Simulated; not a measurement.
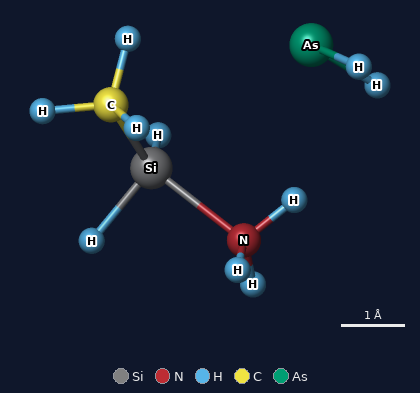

Figure 1. The starting structure (ball-and-stick view, seen at a tilt).

Run report: CH10AsNSi, molecular dynamics (part 1 of 4)

System: CH10AsNSi.
Method: RHF/def2-SVP.

It belongs to a series of runs on one base structure; here: dynamics from the highest image of the converged band.

**Log**
```
Engine: dft, aarch64-unknown-linux-gnu
Functional definition: HF
  exchange = exact_x
  correlation = 0
1372 factors; integrals over basis functions are off by at most 3.5e-4 eV
mean field evaluation 1: about -71312.2144 eV, gradient 2.9e1 eV
mean field evaluation 2: about -71312.2619 eV, gradient 2.9e1 eV
mean field evaluation 4: about -71314.8993 eV, gradient 3.2e0 eV
mean field evaluation 8: about -71314.9370 eV, gradient 1.8e-1 eV
mean field -71314.93733592 eV, -2620.7756080943 hartree, gradient 1.4e-5 eV, S^2 0.000000; 0 other end points of the search recorded, 0 dependent functions left out
the calculation of the forces begins
reference -71314.93733592 eV, -2620.7756080943 hartree; 35, 35 occupied and 93, 93 virtual orbitals, 1372 factors
md step     0: t =     0.00 fs  T =   100.0 K  F+E_penalty+E_count = -71314.93733592 eV  E_kin = 0.155112 eV  conserved = -71314.78222392 eV  (33 SCF iters)
these checks for a lower state are left out or cut short: starts, cluster_reference, orbital_swaps, neighbouring_geometries, increment
1372 factors; integrals over basis functions are off by at most 3.5e-4 eV
mean field evaluation 16: about -71314.9333 eV, gradient 2.1e-3 eV
mean field -71314.93334037 eV, -2620.7754612605 hartree, gradient 9.8e-6 eV, S^2 0.000000; 0 other end points of the search recorded, 0 dependent functions left out
the calculation of the forces begins
reference -71314.93334037 eV, -2620.7754612605 hartree; 35, 35 occupied and 93, 93 virtual orbitals, 1372 factors
md step     1: t =     0.50 fs  T =    97.5 K  F+E_penalty+E_count = -71314.93334037 eV  E_kin = 0.151204 eV  conserved = -71314.78213685 eV  (27 SCF iters)
[... from here on the SCF iterations and repeated set-up lines of each step are left out, up to the last step ...]
md step     2: t =     1.00 fs  T =    90.7 K  F+E_penalty+E_count = -71314.92264206 eV  E_kin = 0.140737 eV  conserved = -71314.78190555 eV  (25 SCF iters)
md step     3: t =     1.50 fs  T =    82.0 K  F+E_penalty+E_count = -71314.90884782 eV  E_kin = 0.127226 eV  conserved = -71314.78162228 eV  (26 SCF iters)
md step     4: t =     2.00 fs  T =    74.1 K  F+E_penalty+E_count = -71314.89636294 eV  E_kin = 0.114959 eV  conserved = -71314.78140418 eV  (25 SCF iters)
md step     5: t =     2.50 fs  T =    69.1 K  F+E_penalty+E_count = -71314.88858020 eV  E_kin = 0.107241 eV  conserved = -71314.78133887 eV  (25 SCF iters)
md step     6: t =     3.00 fs  T =    67.8 K  F+E_penalty+E_count = -71314.88653047 eV  E_kin = 0.105089 eV  conserved = -71314.78144153 eV  (27 SCF iters)
md step     7: t =     3.50 fs  T =    69.0 K  F+E_penalty+E_count = -71314.88863681 eV  E_kin = 0.106984 eV  conserved = -71314.78165237 eV  (27 SCF iters)
md step     8: t =     4.00 fs  T =    70.8 K  F+E_penalty+E_count = -71314.89162906 eV  E_kin = 0.109758 eV  conserved = -71314.78187073 eV  (27 SCF iters)
md step     9: t =     4.50 fs  T =    71.0 K  F+E_penalty+E_count = -71314.89209543 eV  E_kin = 0.110090 eV  conserved = -71314.78200512 eV  (27 SCF iters)
md step    10: t =     5.00 fs  T =    68.3 K  F+E_penalty+E_count = -71314.88791491 eV  E_kin = 0.105907 eV  conserved = -71314.78200836 eV  (27 SCF iters)
md step    11: t =     5.50 fs  T =    62.6 K  F+E_penalty+E_count = -71314.87901408 eV  E_kin = 0.097127 eV  conserved = -71314.78188723 eV  (27 SCF iters)
md step    12: t =     6.00 fs  T =    55.2 K  F+E_penalty+E_count = -71314.86727772 eV  E_kin = 0.085586 eV  conserved = -71314.78169190 eV  (27 SCF iters)
md step    13: t =     6.50 fs  T =    47.9 K  F+E_penalty+E_count = -71314.85576530 eV  E_kin = 0.074270 eV  conserved = -71314.78149541 eV  (27 SCF iters)
md step    14: t =     7.00 fs  T =    42.7 K  F+E_penalty+E_count = -71314.84755592 eV  E_kin = 0.066186 eV  conserved = -71314.78137033 eV  (27 SCF iters)
md step    15: t =     7.50 fs  T =    40.8 K  F+E_penalty+E_count = -71314.84460630 eV  E_kin = 0.063242 eV  conserved = -71314.78136413 eV  (27 SCF iters)
md step    16: t =     8.00 fs  T =    42.2 K  F+E_penalty+E_count = -71314.84701245 eV  E_kin = 0.065533 eV  conserved = -71314.78147975 eV  (27 SCF iters)
md step    17: t =     8.50 fs  T =    46.0 K  F+E_penalty+E_count = -71314.85297566 eV  E_kin = 0.071305 eV  conserved = -71314.78167096 eV  (26 SCF iters)
md step    18: t =     9.00 fs  T =    50.1 K  F+E_penalty+E_count = -71314.85953713 eV  E_kin = 0.077680 eV  conserved = -71314.78185717 eV  (27 SCF iters)
md step    19: t =     9.50 fs  T =    52.8 K  F+E_penalty+E_count = -71314.86381773 eV  E_kin = 0.081857 eV  conserved = -71314.78196120 eV  (27 SCF iters)
md step    20: t =    10.00 fs  T =    53.0 K  F+E_penalty+E_count = -71314.86421115 eV  E_kin = 0.082266 eV  conserved = -71314.78194486 eV  (26 SCF iters)
md step    21: t =    10.50 fs  T =    51.0 K  F+E_penalty+E_count = -71314.86097344 eV  E_kin = 0.079147 eV  conserved = -71314.78182641 eV  (27 SCF iters)
md step    22: t =    11.00 fs  T =    47.9 K  F+E_penalty+E_count = -71314.85594056 eV  E_kin = 0.074272 eV  conserved = -71314.78166867 eV  (27 SCF iters)
md step    23: t =    11.50 fs  T =    45.1 K  F+E_penalty+E_count = -71314.85156158 eV  E_kin = 0.070017 eV  conserved = -71314.78154481 eV  (27 SCF iters)
md step    24: t =    12.00 fs  T =    44.0 K  F+E_penalty+E_count = -71314.84977428 eV  E_kin = 0.068273 eV  conserved = -71314.78150168 eV  (34 SCF iters)
md step    25: t =    12.50 fs  T =    44.9 K  F+E_penalty+E_count = -71314.85126608 eV  E_kin = 0.069721 eV  conserved = -71314.78154509 eV  (27 SCF iters)
md step    26: t =    13.00 fs  T =    47.5 K  F+E_penalty+E_count = -71314.85536620 eV  E_kin = 0.073719 eV  conserved = -71314.78164695 eV  (27 SCF iters)
md step    27: t =    13.50 fs  T =    50.7 K  F+E_penalty+E_count = -71314.86047076 eV  E_kin = 0.078706 eV  conserved = -71314.78176482 eV  (27 SCF iters)
md step    28: t =    14.00 fs  T =    53.4 K  F+E_penalty+E_count = -71314.86471031 eV  E_kin = 0.082851 eV  conserved = -71314.78185881 eV  (27 SCF iters)
md step    29: t =    14.50 fs  T =    54.6 K  F+E_penalty+E_count = -71314.86658233 eV  E_kin = 0.084680 eV  conserved = -71314.78190250 eV  (26 SCF iters)
md step    30: t =    15.00 fs  T =    53.8 K  F+E_penalty+E_count = -71314.86537407 eV  E_kin = 0.083486 eV  conserved = -71314.78188785 eV  (27 SCF iters)
md step    31: t =    15.50 fs  T =    51.2 K  F+E_penalty+E_count = -71314.86130493 eV  E_kin = 0.079483 eV  conserved = -71314.78182228 eV  (26 SCF iters)
md step    32: t =    16.00 fs  T =    47.5 K  F+E_penalty+E_count = -71314.85540337 eV  E_kin = 0.073676 eV  conserved = -71314.78172707 eV  (26 SCF iters)
md step    33: t =    16.50 fs  T =    43.5 K  F+E_penalty+E_count = -71314.84916674 eV  E_kin = 0.067535 eV  conserved = -71314.78163146 eV  (27 SCF iters)
md step    34: t =    17.00 fs  T =    40.3 K  F+E_penalty+E_count = -71314.84409801 eV  E_kin = 0.062533 eV  conserved = -71314.78156452 eV  (26 SCF iters)
md step    35: t =    17.50 fs  T =    38.5 K  F+E_penalty+E_count = -71314.84125268 eV  E_kin = 0.059708 eV  conserved = -71314.78154477 eV  (27 SCF iters)
md step    36: t =    18.00 fs  T =    38.3 K  F+E_penalty+E_count = -71314.84095655 eV  E_kin = 0.059385 eV  conserved = -71314.78157166 eV  (26 SCF iters)
md step    37: t =    18.50 fs  T =    39.4 K  F+E_penalty+E_count = -71314.84281335 eV  E_kin = 0.061186 eV  conserved = -71314.78162695 eV  (26 SCF iters)
md step    38: t =    19.00 fs  T =    41.4 K  F+E_penalty+E_count = -71314.84597714 eV  E_kin = 0.064290 eV  conserved = -71314.78168718 eV  (26 SCF iters)
md step    39: t =    19.50 fs  T =    43.7 K  F+E_penalty+E_count = -71314.84950311 eV  E_kin = 0.067765 eV  conserved = -71314.78173833 eV  (26 SCF iters)
md step    40: t =    20.00 fs  T =    45.6 K  F+E_penalty+E_count = -71314.85256502 eV  E_kin = 0.070786 eV  conserved = -71314.78177950 eV  (25 SCF iters)
md step    41: t =    20.50 fs  T =    46.9 K  F+E_penalty+E_count = -71314.85449147 eV  E_kin = 0.072680 eV  conserved = -71314.78181139 eV  (26 SCF iters)
md step    42: t =    21.00 fs  T =    47.0 K  F+E_penalty+E_count = -71314.85477529 eV  E_kin = 0.072950 eV  conserved = -71314.78182522 eV  (25 SCF iters)
md step    43: t =    21.50 fs  T =    46.0 K  F+E_penalty+E_count = -71314.85321273 eV  E_kin = 0.071407 eV  conserved = -71314.78180573 eV  (25 SCF iters)
md step    44: t =    22.00 fs  T =    44.1 K  F+E_penalty+E_count = -71314.85012481 eV  E_kin = 0.068378 eV  conserved = -71314.78174696 eV  (26 SCF iters)
md step    45: t =    22.50 fs  T =    41.8 K  F+E_penalty+E_count = -71314.84643143 eV  E_kin = 0.064766 eV  conserved = -71314.78166495 eV  (26 SCF iters)
md step    46: t =    23.00 fs  T =    39.8 K  F+E_penalty+E_count = -71314.84340103 eV  E_kin = 0.061808 eV  conserved = -71314.78159312 eV  (26 SCF iters)
md step    47: t =    23.50 fs  T =    39.1 K  F+E_penalty+E_count = -71314.84214179 eV  E_kin = 0.060577 eV  conserved = -71314.78156477 eV  (26 SCF iters)
md step    48: t =    24.00 fs  T =    39.7 K  F+E_penalty+E_count = -71314.84309591 eV  E_kin = 0.061502 eV  conserved = -71314.78159391 eV  (27 SCF iters)
md step    49: t =    24.50 fs  T =    41.3 K  F+E_penalty+E_count = -71314.84580696 eV  E_kin = 0.064135 eV  conserved = -71314.78167201 eV  (27 SCF iters)
md step    50: t =    25.00 fs  T =    43.4 K  F+E_penalty+E_count = -71314.84905330 eV  E_kin = 0.067282 eV  conserved = -71314.78177098 eV  (34 SCF iters)
md step    51: t =    25.50 fs  T =    44.8 K  F+E_penalty+E_count = -71314.85128425 eV  E_kin = 0.069429 eV  conserved = -71314.78185476 eV  (26 SCF iters)
md step    52: t =    26.00 fs  T =    44.7 K  F+E_penalty+E_count = -71314.85118946 eV  E_kin = 0.069299 eV  conserved = -71314.78189047 eV  (26 SCF iters)
md step    53: t =    26.50 fs  T =    42.8 K  F+E_penalty+E_count = -71314.84822142 eV  E_kin = 0.066363 eV  conserved = -71314.78185817 eV  (27 SCF iters)
md step    54: t =    27.00 fs  T =    39.4 K  F+E_penalty+E_count = -71314.84290801 eV  E_kin = 0.061148 eV  conserved = -71314.78175962 eV  (26 SCF iters)
md step    55: t =    27.50 fs  T =    35.6 K  F+E_penalty+E_count = -71314.83681973 eV  E_kin = 0.055198 eV  conserved = -71314.78162212 eV  (27 SCF iters)
md step    56: t =    28.00 fs  T =    32.6 K  F+E_penalty+E_count = -71314.83212736 eV  E_kin = 0.050632 eV  conserved = -71314.78149522 eV  (26 SCF iters)
md step    57: t =    28.50 fs  T =    31.8 K  F+E_penalty+E_count = -71314.83081670 eV  E_kin = 0.049381 eV  conserved = -71314.78143534 eV  (27 SCF iters)
md step    58: t =    29.00 fs  T =    33.7 K  F+E_penalty+E_count = -71314.83381142 eV  E_kin = 0.052332 eV  conserved = -71314.78147951 eV  (26 SCF iters)
md step    59: t =    29.50 fs  T =    37.9 K  F+E_penalty+E_count = -71314.84040290 eV  E_kin = 0.058780 eV  conserved = -71314.78162327 eV  (26 SCF iters)
md step    60: t =    30.00 fs  T =    42.9 K  F+E_penalty+E_count = -71314.84834417 eV  E_kin = 0.066532 eV  conserved = -71314.78181172 eV  (26 SCF iters)
md step    61: t =    30.50 fs  T =    46.9 K  F+E_penalty+E_count = -71314.85470193 eV  E_kin = 0.072740 eV  conserved = -71314.78196228 eV  (27 SCF iters)
md step    62: t =    31.00 fs  T =    48.4 K  F+E_penalty+E_count = -71314.85713104 eV  E_kin = 0.075126 eV  conserved = -71314.78200461 eV  (26 SCF iters)
md step    63: t =    31.50 fs  T =    47.1 K  F+E_penalty+E_count = -71314.85496116 eV  E_kin = 0.073045 eV  conserved = -71314.78191624 eV  (26 SCF iters)
md step    64: t =    32.00 fs  T =    43.7 K  F+E_penalty+E_count = -71314.84954779 eV  E_kin = 0.067814 eV  conserved = -71314.78173384 eV  (27 SCF iters)
md step    65: t =    32.50 fs  T =    40.1 K  F+E_penalty+E_count = -71314.84371304 eV  E_kin = 0.062178 eV  conserved = -71314.78153478 eV  (27 SCF iters)
md step    66: t =    33.00 fs  T =    38.1 K  F+E_penalty+E_count = -71314.84054769 eV  E_kin = 0.059145 eV  conserved = -71314.78140250 eV  (26 SCF iters)
md step    67: t =    33.50 fs  T =    39.1 K  F+E_penalty+E_count = -71314.84211212 eV  E_kin = 0.060720 eV  conserved = -71314.78139201 eV  (26 SCF iters)
md step    68: t =    34.00 fs  T =    43.2 K  F+E_penalty+E_count = -71314.84857281 eV  E_kin = 0.067063 eV  conserved = -71314.78150990 eV  (26 SCF iters)
md step    69: t =    34.50 fs  T =    49.2 K  F+E_penalty+E_count = -71314.85808922 eV  E_kin = 0.076375 eV  conserved = -71314.78171439 eV  (27 SCF iters)
md step    70: t =    35.00 fs  T =    55.1 K  F+E_penalty+E_count = -71314.86746309 eV  E_kin = 0.085532 eV  conserved = -71314.78193158 eV  (26 SCF iters)
md step    71: t =    35.50 fs  T =    58.8 K  F+E_penalty+E_count = -71314.87330303 eV  E_kin = 0.091223 eV  conserved = -71314.78207984 eV  (26 SCF iters)
md step    72: t =    36.00 fs  T =    58.8 K  F+E_penalty+E_count = -71314.87330851 eV  E_kin = 0.091211 eV  conserved = -71314.78209773 eV  (26 SCF iters)
md step    73: t =    36.50 fs  T =    55.0 K  F+E_penalty+E_count = -71314.86722736 eV  E_kin = 0.085258 eV  conserved = -71314.78196895 eV  (27 SCF iters)
md step    74: t =    37.00 fs  T =    48.6 K  F+E_penalty+E_count = -71314.85709561 eV  E_kin = 0.075360 eV  conserved = -71314.78173571 eV  (27 SCF iters)
md step    75: t =    37.50 fs  T =    42.0 K  F+E_penalty+E_count = -71314.84655990 eV  E_kin = 0.065070 eV  conserved = -71314.78149032 eV  (26 SCF iters)
md step    76: t =    38.00 fs  T =    37.5 K  F+E_penalty+E_count = -71314.83943575 eV  E_kin = 0.058097 eV  conserved = -71314.78133871 eV  (34 SCF iters)
md step    77: t =    38.50 fs  T =    36.6 K  F+E_penalty+E_count = -71314.83807390 eV  E_kin = 0.056725 eV  conserved = -71314.78134891 eV  (26 SCF iters)
md step    78: t =    39.00 fs  T =    39.2 K  F+E_penalty+E_count = -71314.84231938 eV  E_kin = 0.060805 eV  conserved = -71314.78151435 eV  (27 SCF iters)
md step    79: t =    39.50 fs  T =    43.8 K  F+E_penalty+E_count = -71314.84961823 eV  E_kin = 0.067863 eV  conserved = -71314.78175491 eV  (26 SCF iters)
md step    80: t =    40.00 fs  T =    47.9 K  F+E_penalty+E_count = -71314.85623494 eV  E_kin = 0.074274 eV  conserved = -71314.78196126 eV  (26 SCF iters)
md step    81: t =    40.50 fs  T =    49.6 K  F+E_penalty+E_count = -71314.85894489 eV  E_kin = 0.076899 eV  conserved = -71314.78204590 eV  (27 SCF iters)
md step    82: t =    41.00 fs  T =    48.0 K  F+E_penalty+E_count = -71314.85639890 eV  E_kin = 0.074419 eV  conserved = -71314.78197947 eV  (26 SCF iters)
md step    83: t =    41.50 fs  T =    43.7 K  F+E_penalty+E_count = -71314.84960248 eV  E_kin = 0.067808 eV  conserved = -71314.78179486 eV  (27 SCF iters)
md step    84: t =    42.00 fs  T =    38.6 K  F+E_penalty+E_count = -71314.84141860 eV  E_kin = 0.059850 eV  conserved = -71314.78156813 eV  (26 SCF iters)
md step    85: t =    42.50 fs  T =    34.8 K  F+E_penalty+E_count = -71314.83538307 eV  E_kin = 0.053996 eV  conserved = -71314.78138727 eV  (26 SCF iters)
md step    86: t =    43.00 fs  T =    34.2 K  F+E_penalty+E_count = -71314.83432095 eV  E_kin = 0.053000 eV  conserved = -71314.78132110 eV  (25 SCF iters)
md step    87: t =    43.50 fs  T =    37.3 K  F+E_penalty+E_count = -71314.83926557 eV  E_kin = 0.057870 eV  conserved = -71314.78139510 eV  (27 SCF iters)
md step    88: t =    44.00 fs  T =    43.5 K  F+E_penalty+E_count = -71314.84905854 eV  E_kin = 0.067477 eV  conserved = -71314.78158190 eV  (27 SCF iters)
md step    89: t =    44.50 fs  T =    50.9 K  F+E_penalty+E_count = -71314.86077714 eV  E_kin = 0.078965 eV  conserved = -71314.78181176 eV  (27 SCF iters)
md step    90: t =    45.00 fs  T =    57.3 K  F+E_penalty+E_count = -71314.87083960 eV  E_kin = 0.088844 eV  conserved = -71314.78199552 eV  (27 SCF iters)
md step    91: t =    45.50 fs  T =    60.8 K  F+E_penalty+E_count = -71314.87639088 eV  E_kin = 0.094330 eV  conserved = -71314.78206128 eV  (26 SCF iters)
md step    92: t =    46.00 fs  T =    60.9 K  F+E_penalty+E_count = -71314.87641549 eV  E_kin = 0.094430 eV  conserved = -71314.78198533 eV  (27 SCF iters)
md step    93: t =    46.50 fs  T =    58.2 K  F+E_penalty+E_count = -71314.87209697 eV  E_kin = 0.090292 eV  conserved = -71314.78180490 eV  (27 SCF iters)
md step    94: t =    47.00 fs  T =    54.6 K  F+E_penalty+E_count = -71314.86623433 eV  E_kin = 0.084632 eV  conserved = -71314.78160278 eV  (26 SCF iters)
md step    95: t =    47.50 fs  T =    51.9 K  F+E_penalty+E_count = -71314.86195982 eV  E_kin = 0.080491 eV  conserved = -71314.78146863 eV  (26 SCF iters)
md step    96: t =    48.00 fs  T =    51.5 K  F+E_penalty+E_count = -71314.86135923 eV  E_kin = 0.079904 eV  conserved = -71314.78145536 eV  (26 SCF iters)
md step    97: t =    48.50 fs  T =    53.6 K  F+E_penalty+E_count = -71314.86465221 eV  E_kin = 0.083095 eV  conserved = -71314.78155700 eV  (26 SCF iters)
md step    98: t =    49.00 fs  T =    57.1 K  F+E_penalty+E_count = -71314.87027388 eV  E_kin = 0.088556 eV  conserved = -71314.78171802 eV  (26 SCF iters)
md step    99: t =    49.50 fs  T =    60.5 K  F+E_penalty+E_count = -71314.87572225 eV  E_kin = 0.093857 eV  conserved = -71314.78186530 eV  (27 SCF iters)
md step   100: t =    50.00 fs  T =    62.4 K  F+E_penalty+E_count = -71314.87869278 eV  E_kin = 0.096752 eV  conserved = -71314.78194111 eV  (27 SCF iters)
md step   101: t =    50.50 fs  T =    61.9 K  F+E_penalty+E_count = -71314.87798586 eV  E_kin = 0.096063 eV  conserved = -71314.78192281 eV  (27 SCF iters)
md step   102: t =    51.00 fs  T =    59.3 K  F+E_penalty+E_count = -71314.87387355 eV  E_kin = 0.092049 eV  conserved = -71314.78182477 eV  (34 SCF iters)
md step   103: t =    51.50 fs  T =    55.6 K  F+E_penalty+E_count = -71314.86788314 eV  E_kin = 0.086195 eV  conserved = -71314.78168789 eV  (26 SCF iters)
md step   104: t =    52.00 fs  T =    52.0 K  F+E_penalty+E_count = -71314.86215743 eV  E_kin = 0.080594 eV  conserved = -71314.78156319 eV  (26 SCF iters)
md step   105: t =    52.50 fs  T =    49.7 K  F+E_penalty+E_count = -71314.85865238 eV  E_kin = 0.077158 eV  conserved = -71314.78149423 eV  (26 SCF iters)
md step   106: t =    53.00 fs  T =    49.6 K  F+E_penalty+E_count = -71314.85845284 eV  E_kin = 0.076950 eV  conserved = -71314.78150241 eV  (26 SCF iters)
md step   107: t =    53.50 fs  T =    51.5 K  F+E_penalty+E_count = -71314.86144197 eV  E_kin = 0.079863 eV  conserved = -71314.78157850 eV  (26 SCF iters)
md step   108: t =    54.00 fs  T =    54.6 K  F+E_penalty+E_count = -71314.86644838 eV  E_kin = 0.084761 eV  conserved = -71314.78168691 eV  (26 SCF iters)
md step   109: t =    54.50 fs  T =    58.0 K  F+E_penalty+E_count = -71314.87180660 eV  E_kin = 0.090027 eV  conserved = -71314.78177963 eV  (26 SCF iters)
md step   110: t =    55.00 fs  T =    60.8 K  F+E_penalty+E_count = -71314.87608430 eV  E_kin = 0.094262 eV  conserved = -71314.78182231 eV  (26 SCF iters)
md step   111: t =    55.50 fs  T =    62.4 K  F+E_penalty+E_count = -71314.87861321 eV  E_kin = 0.096804 eV  conserved = -71314.78180960 eV  (27 SCF iters)
md step   112: t =    56.00 fs  T =    63.1 K  F+E_penalty+E_count = -71314.87957511 eV  E_kin = 0.097811 eV  conserved = -71314.78176432 eV  (26 SCF iters)
md step   113: t =    56.50 fs  T =    63.1 K  F+E_penalty+E_count = -71314.87966076 eV  E_kin = 0.097942 eV  conserved = -71314.78171838 eV  (25 SCF iters)
md step   114: t =    57.00 fs  T =    63.1 K  F+E_penalty+E_count = -71314.87958600 eV  E_kin = 0.097895 eV  conserved = -71314.78169119 eV  (25 SCF iters)
md step   115: t =    57.50 fs  T =    63.2 K  F+E_penalty+E_count = -71314.87978634 eV  E_kin = 0.098103 eV  conserved = -71314.78168298 eV  (26 SCF iters)
md step   116: t =    58.00 fs  T =    63.6 K  F+E_penalty+E_count = -71314.88039609 eV  E_kin = 0.098711 eV  conserved = -71314.78168494 eV  (26 SCF iters)
```

Run time: the run behind this (14 atoms in its input) took 7.8 min of wall time on 2 threads of Arm Neoverse V1, with a peak memory of 0.31 GiB. The command was `dft run input.yaml --threads 2 --pin off --max-ram 3072MiB --backend cpu --events-out ev --progress --plain --runs-dir out`. The host was shared with other jobs. The program was a development build.
